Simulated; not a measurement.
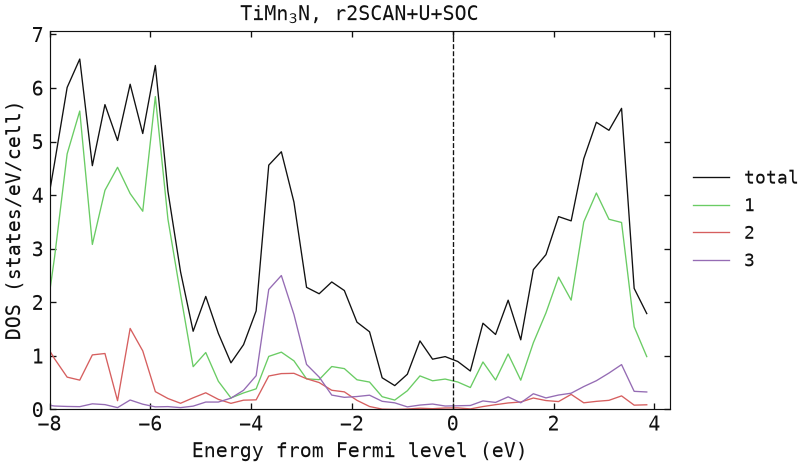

Density of states. Energies are counted from the Fermi level. The partial curves are projected on Löwdin-orthogonalised atomic shells.

System: TiMn3N, space group P1 (No. 1), 5 atoms in the cell, a cell with substituted atoms.

DFT with r2SCAN, PAW plane waves, spin-orbit coupling, Ueff = 5.38 eV on Mn d; Ueff = 6.92 eV on Ti d, 5×5×5 k mesh, 500 eV cutoff, Methfessel-Paxton smearing of 0.011 eV.

### Assign each number in the legend. The candidates: Mn 3d, N 2p, Ti 3d.

1 is Mn 3d; 2 is N 2p; 3 is Ti 3d.

### Metal or insulator, and how many states lie at the Fermi level?

It is a metal. The density of states at the Fermi level is about 0.94 per eV and cell (mean within 0.25 eV), or 0.19 per atom.

The run is magnetic, with a net spin moment of 8.5 μB a cell, so time reversal doesn't pair the spinor levels. The structure was built from a prototype or by substitution, so it need not be a known phase. The atoms aren't at rest in this cell (largest force 1.0 eV/Å), so the relaxed material can differ. Some starting moments didn't survive the run. The cell is at 45 GPa in this functional.

The run behind this (5 atoms in its input) took 4.8 min on 2 threads (processor not recorded). The program was a development build.
